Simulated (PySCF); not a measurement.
# Frequency calculation of Co2S2

- system: Co2S2
- method: RKS-based B3LYP, Co def2-SVP, S def2-SVP; non-relativistic Hamiltonian; density fitting (PySCF 2.14.0)

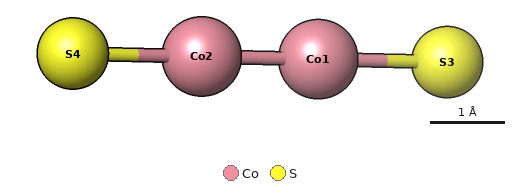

The structure (ball-and-stick view, seen at an oblique angle; atoms are numbered from 1 in the order of the input). Sticks mark near contacts. Bond lengths as drawn: Co–Co 1.77 Å and Co–S 1.96 Å.

### Summary

| quantity | value |
| --- | --- |
| outcome | converged |
| total energy | −3561.219536 hartree |
| HOMO | −6.76 eV |
| LUMO | −4.76 eV |
| zero-point energy | 0.004404 hartree |
| dipole moment | 0.00 D |
| wavenumbers, lowest and highest | 45 and 669 cm⁻¹ |
| hardware | 2 threads of Arm Neoverse N1, 16 GiB of memory available, shared host |
| wall time | 67 s (CPU time 2 min) |
| peak memory | 1.2 GiB |

### Notes

The run takes a singlet; with an open-shell metal another spin state may lie lower.

### Input
```python
from pyscf import gto, scf, dft
mol = gto.M(atom='''
Co     0.000000     0.000000     0.884725
Co    -0.000000    -0.000000    -0.884725
S      0.000000    -0.000000     2.842575
S     -0.000000     0.000000    -2.842575''',
    basis={'Co': 'def2-SVP', 'S': 'def2-SVP'},
    charge=0, spin=0)
mf = dft.RKS(mol, xc='B3LYP')
mf.grids.atom_grid = (75, 302)
aux = {'Co': 'def2-universal-JKFIT', 'S': 'def2-universal-JKFIT'}
mf = mf.density_fit(auxbasis=aux)
mf.conv_tol = 1e-09
mf.diis_space = 10
mf.max_cycle = 60
mf.verbose = 4
mf.kernel()
```

The script is an equivalent of the set-up of the self-consistent field. The run itself was carried out by a driver, which started from the orbitals of the step before it where there was one and computed the further properties.

Launch command:
```bash
OMP_NUM_THREADS=2 python axn.py task.json out
```

### The program's output
```
init E= -3561.21953561638
  HOMO = -0.248431723705145  LUMO = -0.174831348259537  gap/eV = 2.00277
cycle= 1 E= -3561.21953561627  delta_E= 1.06e-10  |g|= 2.5e-05  |ddm|= 1.61e-05
  HOMO = -0.248431765804764  LUMO = -0.174837755497568  gap/eV = 2.00260
cycle= 2 E= -3561.21953560901  delta_E= 7.26e-09  |g|= 0.000202  |ddm|= 0.00013
  HOMO = -0.248431734864331  LUMO = -0.174832042342321  gap/eV = 2.00275
cycle= 3 E= -3561.21953561639  delta_E= -7.38e-09  |g|= 8.87e-07  |ddm|= 0.000116
  HOMO = -0.24843173346016  LUMO = -0.174832043496288  gap/eV = 2.00275
cycle= 4 E= -3561.21953561638  delta_E= 5.46e-12  |g|= 4.49e-07  |ddm|= 4.85e-07
  HOMO = -0.248431724711288  LUMO = -0.174832102685682  gap/eV = 2.00275
Extra cycle  E= -3561.21953561638  delta_E= 6.37e-12  |g|= 5.54e-06  |ddm|= 3.02e-06
converged SCF energy = -3561.21953561638
```

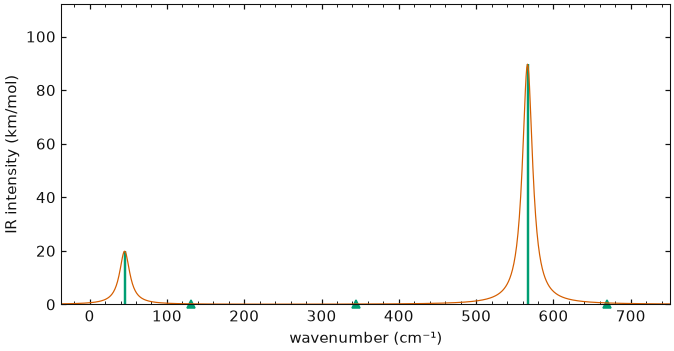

Harmonic infrared spectrum, unscaled: sticks (degenerate modes added up, dark ones marked on the axis) with a Lorentzian envelope of 16 cm⁻¹ full width, scaled to the tallest stick. 7 modes from 45 to 669 cm⁻¹, none imaginary. The strongest line is at 566 cm⁻¹ (90 km/mol). All modes, in cm⁻¹ (km/mol): 45 (9.9), 45 (9.9), 131 (0.0), 131 (0.0), 344 (0.0), 566 (90), 669 (0.0).

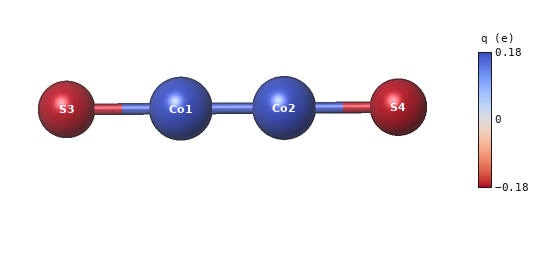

Mulliken charges, as the colour of each atom (ball-and-stick view, seen at a tilt; atoms are numbered from 1 in the order of the input). By element: Co +0.17 and S −0.17 e.
